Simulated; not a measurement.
**BN: response at fixed volumes**

This session takes BN and sets out to find the volume at zero pressure and compute its response at set volumes.

Method: DFT PBE, scalar-relativistic, plane waves, PAW.

## (1) The system as given

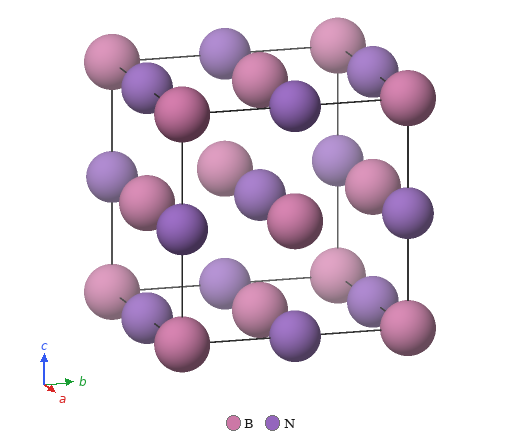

Start, viewed slightly off an axis; boron pink, nitrogen purple. Atoms on the faces are drawn again on the opposite ones. The cell drawn here is the conventional one.

Structure file:

```
B N
1.0
     0.00000    1.85000    1.85000
     1.85000    0.00000    1.85000
     1.85000    1.85000    0.00000
B N
1 1
Cartesian
  0.0000 0.0000 0.0000
  1.8500 1.8500 1.8500
```

The cell was made up by rule, so the compound may not exist in this form.

This is a trial structure, the rocksalt prototype, and another one may lie lower.

## (2) Seeking zero pressure, try 1

input.yaml

```yaml
crystal:
  lattice:
    - [0.0, 1.85, 1.85]
    - [1.85, 0.0, 1.85]
    - [1.85, 1.85, 0.0]
  atoms:
    - { symbol: B, position: [0.0, 0.0, 0.0] }
    - { symbol: "N", position: [0.5, 0.5, 0.5] }
basis:
  ecutwfc: 420
kpoints:
  mp_grid: { grid: [8, 8, 8] }
hamiltonian:
  xc: pbe
scf:
  occupations: { method: gaussian, width: 0.05 }
output:
  forces: true
  stress: true
  eigenvalues: true
```

Started as:

```
$ dft run input.yaml --threads 1 --pin off --max-ram 1228MiB --backend cpu --events-out ev --progress --plain --runs-dir out
```

The program printed:

```text
[... 32 lines left out ...]
SCF 1 converged in 6 iterations: F = -538.460026 eV  dr2 = 4.09e-12
SCF converged after 6 iterations
Free energy (F): -538.460026 eV
Harris-Foulkes:  -538.460026 eV  (|F-HF|=1.82e-12)
Internal energy: -538.459773 eV  (E = F + TS)
E sigma→0 (E₀):  -538.459900 eV
Entropy (-TS):   -0.000253 eV (-0.127 meV/atom)
Fermi energy:    11.609138 eV
--- Per-component energies (eV) ---
  E_band       = 30.459658
  E_kinetic    = 173.499465
  E_local      = -144.797773  (includes V_loc(G=0)·N_el)
  E_nonlocal   = 55.387228
  E_hartree    = 39.851364
  E_xc         = -90.440377
  E_vxc        = -112.428869  (∫ρ·V_xc dr)
  E_paw        = -205.007585  (= ΣΔE_a)
  E_vpaw       = -20.903194  (= ΣTr[D̂ρ^β])
  E_aug_tail   = 0.000097  (compensation charges beyond the density's cutoff)
  E_ewald      = -366.952192
  E_smearing   = -0.000253  (= −TS)
  E_closure    = 0.000000  (closes the sum)
  Σ components = -538.460026   (vs F -538.460026, Δ=0.00e0)
--- Forces (eV/Å), atoms counted from 1 ---
  atom   1  B     -0.00000000     0.00000000    -0.00000000
  atom   2  N      0.00000000    -0.00000000    -0.00000000
  max |Σ_I F_I| component: 1.19e-29 eV/Å
--- Stress (GPa, compression-positive) ---
      -44.875342      -0.000000       0.000000
       -0.000000     -44.875342      -0.000000
        0.000000       0.000000     -44.875342
  P = ⅓ Tr σ = -44.8753 GPa (-448.753 kbar)
--- Band table (eV; the first three rows and the last of 29) ---
  k-point 0: bands = ["-8.6839", "10.8021", "10.8021", "10.8021", "17.4729", "21.9808", "21.9808", "21.9808"]
  k-point 1: bands = ["-8.2987", "9.1255", "10.7937", "10.7937", "18.1459", "20.9083", "20.9083", "21.6738"]
  k-point 2: bands = ["-7.1760", "5.7665", "10.8342", "10.8342", "18.2433", "18.8208", "18.8208", "21.7733"]
  k-point 28: bands = ["-2.0508", "3.6284", "3.6284", "5.2913", "17.2061", "18.1486", "23.9843", "23.9843"]
```

It took 0.47 s on 1 thread of Arm Neoverse V2, shared host; peak memory 0.23 GiB.

## (3) Seeking zero pressure, try 2

Changes to input.yaml since step 2:

```diff
@@ -2,5 +2,5 @@
   lattice:
-    - [0.0, 1.85, 1.85]
-    - [1.85, 0.0, 1.85]
-    - [1.85, 1.85, 0.0]
+    - [0.0, 1.7173878684, 1.7173878684]
+    - [1.7173878684, 0.0, 1.7173878684]
+    - [1.7173878684, 1.7173878684, 0.0]
   atoms:
```

Started as:

```
$ dft run input.yaml --threads 1 --pin off --max-ram 1228MiB --backend cpu --events-out ev --progress --plain --runs-dir out
```

The program printed, shortened:

```text
[...]
SCF converged after 6 iterations
Free energy (F): -538.721436 eV
[...]
E sigma→0 (E₀):  -538.721436 eV
Fermi energy:    16.293639 eV
[...]
--- Forces (eV/Å), atoms counted from 1 ---
  atom   1  B     -0.00000000    -0.00000000     0.00000000
  atom   2  N      0.00000000    -0.00000000     0.00000000
[...]
--- Stress (GPa, compression-positive) ---
       25.260968       0.000000       0.000000
        0.000000      25.260968      -0.000000
        0.000000      -0.000000      25.260968
  P = ⅓ Tr σ = 25.2610 GPa (252.610 kbar)
--- Band table (eV; the first three rows and the last of 29) ---
  k-point 0: bands = ["-7.6766", "14.6117", "14.6117", "14.6117", "25.7931", "28.1011", "28.1011", "28.1011"]
[...]
```

Run time: 0.49 s. Hardware: 1 thread of Arm Neoverse V2, shared host; peak memory 0.23 GiB.

## (4) Coarse point 3 of the search for the rest volume

Changes to input.yaml since step 3:

```diff
@@ -2,5 +2,5 @@
   lattice:
-    - [0.0, 1.7173878684, 1.7173878684]
-    - [1.7173878684, 0.0, 1.7173878684]
-    - [1.7173878684, 1.7173878684, 0.0]
+    - [0.0, 1.7506613958, 1.7506613958]
+    - [1.7506613958, 0.0, 1.7506613958]
+    - [1.7506613958, 1.7506613958, 0.0]
   atoms:
```

Started as:

```
$ dft run input.yaml --threads 1 --pin off --max-ram 1228MiB --backend cpu --events-out ev --progress --plain --runs-dir out
```

The program printed, shortened:

```text
[...]
SCF converged after 6 iterations
Free energy (F): -538.767700 eV
[...]
E sigma→0 (E₀):  -538.767700 eV
Fermi energy:    14.997223 eV
[...]
--- Forces (eV/Å), atoms counted from 1 ---
  atom   1  B     -0.00000000     0.00000000     0.00000000
  atom   2  N      0.00000000     0.00000000     0.00000000
[...]
--- Stress (GPa, compression-positive) ---
        0.640489       0.000000       0.000000
       -0.000000       0.640489       0.000000
       -0.000000       0.000000       0.640489
  P = ⅓ Tr σ = 0.6405 GPa (6.405 kbar)
--- Band table (eV; the first three rows and the last of 29) ---
  k-point 0: bands = ["-7.9558", "13.5658", "13.5658", "13.5658", "23.4727", "26.4255", "26.4255", "26.4255"]
[...]
```

Wall time 0.48 s (1 thread of Arm Neoverse V2, shared host); peak memory 0.23 GiB.

## (5) Seeking zero pressure, try 4

Changes to input.yaml since step 4:

```diff
@@ -2,5 +2,5 @@
   lattice:
-    - [0.0, 1.7506613958, 1.7506613958]
-    - [1.7506613958, 0.0, 1.7506613958]
-    - [1.7506613958, 1.7506613958, 0.0]
+    - [0.0, 1.7516631028, 1.7516631028]
+    - [1.7516631028, 0.0, 1.7516631028]
+    - [1.7516631028, 1.7516631028, 0.0]
   atoms:
```

Started as:

```
$ dft run input.yaml --threads 1 --pin off --max-ram 1228MiB --backend cpu --events-out ev --progress --plain --runs-dir out
```

The program printed, shortened:

```text
[...]
SCF converged after 6 iterations
Free energy (F): -538.767701 eV
[...]
E sigma→0 (E₀):  -538.767701 eV
Fermi energy:    14.959536 eV
[...]
--- Forces (eV/Å), atoms counted from 1 ---
  atom   1  B     -0.00000000    -0.00000000     0.00000000
  atom   2  N      0.00000000     0.00000000     0.00000000
[...]
--- Stress (GPa, compression-positive) ---
       -0.014039      -0.000000      -0.000000
       -0.000000      -0.014039      -0.000000
       -0.000000       0.000000      -0.014039
  P = ⅓ Tr σ = -0.0140 GPa (-0.140 kbar)
--- Band table (eV; the first three rows and the last of 29) ---
  k-point 0: bands = ["-7.9638", "13.5354", "13.5354", "13.5354", "23.4055", "26.3766", "26.3766", "26.3766"]
[...]
```

It took 0.47 s on 1 thread of Arm Neoverse V2, shared host; peak memory 0.23 GiB.

Symmetry fixes shape and atoms, so only the volume is sought, on a coarse mesh:

| try | volume (Å³/atom) | pressure (GPa) |
| --- | --- | --- |
| 1 | 6.332 | -44.88 |
| 2 | 5.065 | 25.26 |
| 3 | 5.365 | 0.64 |
| 4 | 5.375 | -0.01 |

## (6) Single point at 0.936 V0

input.yaml

```yaml
crystal:
  lattice:
    - [0.0, 1.7135, 1.7135]
    - [1.7135, 0.0, 1.7135]
    - [1.7135, 1.7135, 0.0]
  atoms:
    - { symbol: B, position: [0.0, 0.0, 0.0] }
    - { symbol: "N", position: [0.5, 0.5, 0.5] }
basis:
  ecutwfc: 420
kpoints:
  mp_grid: { grid: [14, 14, 14] }
hamiltonian:
  xc: pbe
scf:
  occupations: { method: gaussian, width: 0.02 }
output:
  forces: true
  stress: true
  eigenvalues: true
```

Started as:

```
$ dft run input.yaml --threads 1 --pin off --max-ram 1228MiB --backend cpu --events-out ev --progress --plain --runs-dir out
```

The program printed, shortened:

```text
Warning: RAYON_NUM_THREADS=1 ignored (pool sized by the plan → 1); use --threads N
[...]
Pseudopotentials: kind: paw
Pseudopotential: B, paw, valence charge 3, recommended cutoff 420 eV (normal), B.paw
Pseudopotential: N, paw, valence charge 5, recommended cutoff 420 eV (normal), N.paw
Functional definition: PBE
[...]
Crystal: 2 atoms, lattice volume = 10.062 Å³
Basis set: ecut = 420 eV, 181 PW (Γ), exchange–correlation on 36×36×36 points (8 copies of the dense FFT grid, shifted against one another)
Bands: 8, of which v1, the nominal top of the filled ones, is band 4 counted from 1 (3 counted from 0)
Symmetry: 48 space group operations
Space group: Fm-3m (ITA 225), of the structure as read, at distance tolerance 2.2e-5 Å
k-points: 104 of 2744
[...]
SCF iter   1: F=—  HF=-538.716956 eV  |F-HF|=—  |Δ(HF+E_count)|=         —  Δρ=1.56e-2  dr2=1.92e-2  ethr=1.77e-3  ⟨swp⟩=4.7  Hψ=5390  notcnv=0
[...]
SCF iter   6: F=-538.712894 eV  HF=-538.712894 eV  |F-HF|=1.93e-12  |Δ(HF+E_count)|=  7.15e-10  Δρ=2.48e-7  dr2=1.96e-12  ethr=1.47e-11  ⟨swp⟩=1.2  Hψ=2503  notcnv=0
[...]
SCF converged after 6 iterations
Free energy (F): -538.712894 eV
[...]
E sigma→0 (E₀):  -538.712894 eV
Fermi energy:    16.496741 eV
[...]
--- Forces (eV/Å), atoms counted from 1 ---
  atom   1  B     -0.00000000     0.00000000    -0.00000000
  atom   2  N      0.00000000    -0.00000000     0.00000000
[...]
--- Stress (GPa, compression-positive) ---
       28.552610       0.000000       0.000000
        0.000000      28.552610      -0.000000
        0.000000       0.000000      28.552610
  P = ⅓ Tr σ = 28.5526 GPa (285.526 kbar)
--- Band table (eV; the first three rows and the last of 104) ---
  k-point 0: bands = ["-7.6438", "14.7364", "14.7364", "14.7364", "26.0739", "28.3038", "28.3038", "28.3038"]
[...]
```

Run time: 0.84 s. Hardware: 1 thread of Arm Neoverse V2, shared host; peak memory 0.25 GiB.

## (7) Changing settings: xc rpbe, occupations.method fermi_dirac, occupations.width 0.01, ecutwfc left out

input.yaml

```yaml
crystal:
  lattice:
    - [0.0, 1.7135, 1.7135]
    - [1.7135, 0.0, 1.7135]
    - [1.7135, 1.7135, 0.0]
  atoms:
    - { symbol: B, position: [0.0, 0.0, 0.0] }
    - { symbol: "N", position: [0.5, 0.5, 0.5] }
kpoints:
  mp_grid: { grid: [14, 14, 14] }
hamiltonian:
  xc: rpbe
scf:
  occupations: { method: fermi_dirac, width: 0.01 }
output:
  forces: true
  eigenvalues: true
  stress: true
```

Started as:

```
$ dft run input.yaml --threads 1 --pin off --max-ram 1228MiB --backend cpu --events-out ev --progress --plain --runs-dir out
```

The program printed:

```text
Warning: RAYON_NUM_THREADS=1 ignored (pool sized by the plan → 1); use --threads N
Engine: dft, aarch64-unknown-linux-gnu
[... 3 set-up lines as earlier in the session ...]
Functional definition: RPBE
  parameter kappa = 0.804
  parameter beta = 0.06672455060314922
  exchange = rpbe_x(kappa = kappa, mu = beta*pi^2/3)
  correlation = pbe_c(beta = beta)
Crystal: 2 atoms, lattice volume = 10.062 Å³
Basis set: ecut = 420 eV, 181 PW (Γ), exchange–correlation on 36×36×36 points (8 copies of the dense FFT grid, shifted against one another)
Bands: 8, of which v1, the nominal top of the filled ones, is band 4 counted from 1 (3 counted from 0)
[... 2 set-up lines as earlier in the session ...]
k-points: 104 of 2744
Non-local potential: B, projectors of the file, l = 0: 2, l = 1: 2, l = 2: 1
Non-local potential: N, projectors of the file, l = 0: 2, l = 1: 2, l = 2: 1
PAW form: soft (Blöchl's): semilocal exchange-correlation on the pseudo side does not see the compensation charge
PAW frozen core: B, regenerated for the run's functional, and the local potential with it (the file was generated under x = pbe(κ = 0.804, μ = 0.2195149727645171), c = pbe(β = 0.06672455060314922))
PAW frozen core: N, regenerated for the run's functional, and the local potential with it (the file was generated under x = pbe(κ = 0.804, μ = 0.2195149727645171), c = pbe(β = 0.06672455060314922))
PAW one-centre angular grid: B, 110 points (default); XC on 64 Gauss nodes
PAW one-centre angular grid: N, 110 points (default); XC on 64 Gauss nodes
Initial density: superposition of atomic densities (neutral atoms: chi_scale 0, normalization atom), corrected by the library's trained network
Initial wavefunctions: pseudopotential atomic-orbital guess
Functional: x = rpbe, c = pbe(β = 0.06672455060314922)
SCF iter   1: F=—  HF=-541.184122 eV  |F-HF|=—  |Δ(HF+E_count)|=         —  Δρ=1.59e-2  dr2=2.12e-2  ethr=1.77e-3  ⟨swp⟩=4.7  Hψ=5394  notcnv=0
preconditioner: auto → none  [insulator: Δε(μ)=1.803 eV  Ē_g=19.605 eV  σ=0.010 eV  W_gap=1.00  n_scr=0 (ndim 8)  ℏωp=33.1 eV  f_vac=0.000  D(μ)=0.00/eV (n_scr^D=0)  ε∞_Penn≈3.9]
SCF iter   2: F=—  HF=-541.180337 eV  |F-HF|=—  |Δ(HF+E_count)|=   3.78e-3  Δρ=6.30e-3  dr2=3.25e-3  ethr=2.65e-4  ⟨swp⟩=2.0  Hψ=2012  notcnv=0
SCF iter   3: F=—  HF=-541.179967 eV  |F-HF|=—  |Δ(HF+E_count)|=   3.70e-4  Δρ=6.52e-4  dr2=1.60e-5  ethr=4.06e-5  ⟨swp⟩=2.8  Hψ=1510  notcnv=0
SCF iter   4: F=—  HF=-541.179985 eV  |F-HF|=—  |Δ(HF+E_count)|=   1.82e-5  Δρ=6.12e-5  dr2=2.28e-7  ethr=2.00e-7  ⟨swp⟩=2.4  Hψ=1236  notcnv=0
iter 5 did not close the SCF: its close was put off for the readings that it lacked (scf_convergence_deferred on its scf_iter line)
SCF iter   5: F=-541.179985 eV  HF=-541.179985 eV  |F-HF|=6.07e-10  |Δ(HF+E_count)|=   1.07e-8  Δρ=3.46e-6  dr2=4.03e-10  ethr=2.85e-9  ⟨swp⟩=2.0  Hψ=1067  notcnv=0
SCF iter   6: F=-541.179985 eV  HF=-541.179985 eV  |F-HF|=4.32e-12  |Δ(HF+E_count)|=  8.51e-10  Δρ=2.42e-7  dr2=1.37e-12  ethr=5.04e-12  ⟨swp⟩=1.3  Hψ=2480  notcnv=0
SCF 1 converged in 6 iterations: F = -541.179985 eV  dr2 = 1.37e-12
SCF converged after 6 iterations
Free energy (F): -541.179985 eV
Harris-Foulkes:  -541.179985 eV  (|F-HF|=4.32e-12)
Internal energy: -541.179985 eV  (E = F + TS)
E sigma→0 (E₀):  -541.179985 eV
Fermi energy:    16.599962 eV
--- Per-component energies (eV) ---
  E_band       = 53.450785
  E_kinetic    = 187.056920
  E_local      = -119.113388  (includes V_loc(G=0)·N_el)
  E_nonlocal   = 55.159142
  E_hartree    = 34.470554
  E_xc         = -94.133812
  E_vxc        = -117.243864  (∫ρ·V_xc dr)
  E_paw        = -208.406471  (= ΣΔE_a)
  E_vpaw       = -21.349225  (= ΣTr[D̂ρ^β])
  E_aug_tail   = 0.000094  (compensation charges beyond the density's cutoff)
  E_ewald      = -396.184159
  E_core_change = -0.028866  (= ΣΔE_core)
  E_smearing   = -0.000000  (= −TS)
  E_closure    = -0.000000  (closes the sum)
  Σ components = -541.179985   (vs F -541.179985, Δ=0.00e0)
--- Forces (eV/Å), atoms counted from 1 ---
  atom   1  B     -0.00000000    -0.00000000     0.00000000
  atom   2  N      0.00000000    -0.00000000    -0.00000000
  max |Σ_I F_I| component: 6.94e-30 eV/Å
--- Stress (GPa, compression-positive) ---
       34.674435      -0.000000       0.000000
        0.000000      34.674435      -0.000000
       -0.000000       0.000000      34.674435
  P = ⅓ Tr σ = 34.6744 GPa (346.744 kbar)
--- Band table (eV; the first three rows and the last of 104) ---
  k-point 0: bands = ["-7.6064", "14.8630", "14.8630", "14.8630", "26.1367", "28.5416", "28.5416", "28.5416"]
  k-point 1: bands = ["-7.4566", "14.2163", "14.8483", "14.8483", "26.2793", "27.9935", "27.9935", "28.4458"]
  k-point 2: bands = ["-7.0098", "12.5304", "14.8183", "14.8183", "26.1802", "26.6719", "26.6719", "28.5731"]
  k-point 103: bands = ["1.1044", "5.0709", "6.4141", "8.5797", "22.3769", "25.2562", "30.1502", "31.5305"]
```

Run time: 0.89 s. Hardware: 1 thread of Arm Neoverse V2, shared host; peak memory 0.25 GiB.

| run | ending | energy change | pressure (GPa) | gap (eV) | force (eV/Å) | cycles | time |
| --- | --- | --- | --- | --- | --- | --- | --- |
| step 6 | converged | - | 28.6 | 1.69 | 0.00 | 6 | 0.84 s |
| variant | converged | not comparable | 34.7 | 1.65 | 0.00 | 6 | 0.89 s |

A change of functional puts the total energy on another scale; the pressure goes from 28.6 to 34.7 GPa and the gap on the mesh goes from 1.69 to 1.65 eV. The smearing changed too.

(Part 1 of 2 ends here.)
